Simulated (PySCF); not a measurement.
# C₆H₁₁ClOSi (SMILES CCCOC1=C([SiH2]Cl)C1): what the fields show

The calculation's input:

```
{"job": {"kind": "nmr", "xc": "PBE0", "basis": "pcSseg-1"}, "charge": 0, "multiplicity": 1}
C      2.648197    -1.086744     0.332715
C      1.695732     0.101026     0.341131
C      1.223829     0.440300    -1.070963
O      0.327834     1.549139    -1.084996
C     -0.887706     1.288142    -0.653385
C     -1.795823     0.452785    -0.200812
Si    -2.345373    -1.213249     0.358843
Cl    -3.898877    -1.831145    -0.781414
C     -2.205509     1.913209    -0.426461
H      2.976753    -1.313146     1.343570
H      3.524500    -0.871618    -0.274195
H      2.156211    -1.967193    -0.074054
H      0.822886    -0.128389     0.956267
H      2.192291     0.975538     0.765820
H      0.731570    -0.429996    -1.521523
H      2.065154     0.746480    -1.697245
H     -1.247826    -2.164759     0.180150
H     -2.806962    -1.184792     1.745563
H     -2.348813     2.566406     0.427975
H     -2.833216     2.168685    -1.273649
```

Command:

```sh
OMP_NUM_THREADS=1 python probes_run.py task.json out
```

Geometry: GFN2-xTB.

Theory: PBE0/pcSseg-1, SCF density, gas phase, non-relativistic in PySCF 2.14.0.

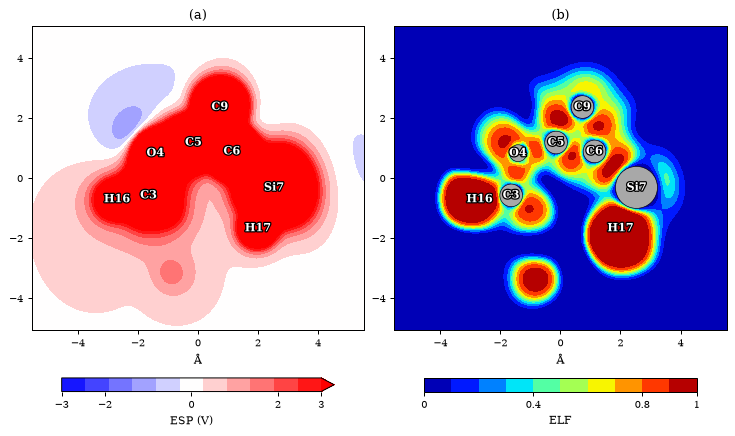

Figure 1. (a) molecular electrostatic potential; (b) ELF on the plane of atoms C6, Si7 and H17. Grey discs cover the atomic cores in the ELF map.

**What does the map show?**

The plane passes through C, O, Si and H nuclei. C–C (1.31 Å): the ELF peaks at about 0.85 between the atoms: a multiple bond. C–O (1.32 Å): the ELF peaks at about 0.90 between the atoms; a shared but strongly polarised pair. C–Si (1.84 Å): the ELF peaks at about 0.95 between the atoms, as expected for a shared electron pair. C–H (1.09 Å): the ELF climbs to about 1 towards the hydrogen, as it does in any bond to H (an ordinary covalent bond to hydrogen). C–O (1.43 Å): the ELF peaks at about 0.90 between the atoms; a polar covalent bond. The ELF also peaks beside O4, away from the bonds: lone-pair regions. In this plane, outside the dense part of the molecule, the potential is most negative (−1.2 V) near O4.

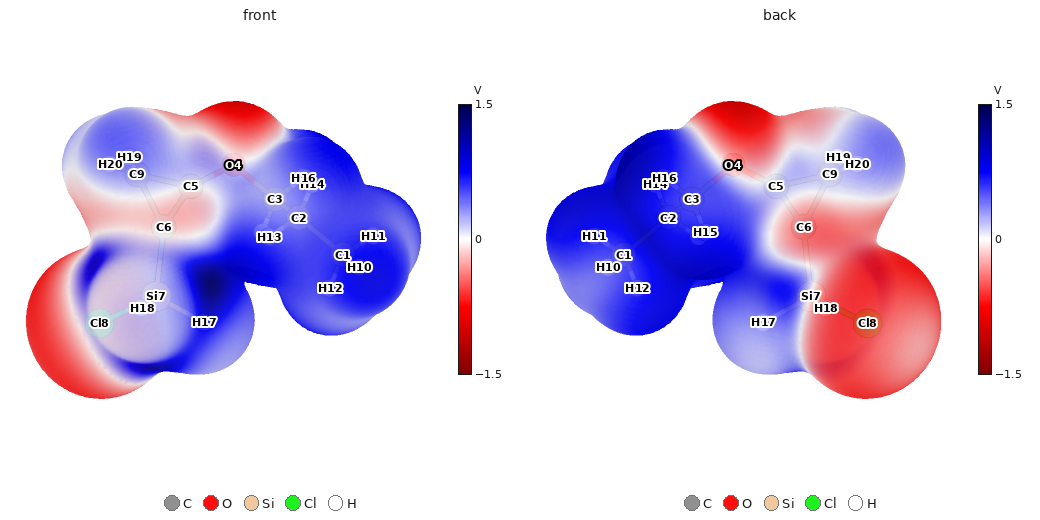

Figure 2. The molecular electrostatic potential painted on the density surface at 0.002 e/bohr³, seen from the front and from behind; red is negative and blue positive.

**Where is the surface potential most negative and most positive?**

The most negative region (about −1.0 V) lies over O4, the most positive (about +1.3 V) over Si7.

Timing: the PBE0/pcSseg-1 NMR shielding run behind this (20 atoms in its input) took 87 s of wall time on one thread of Arm Neoverse N1, with a peak memory of 1.1 GiB. The host was shared, so the time is rough.
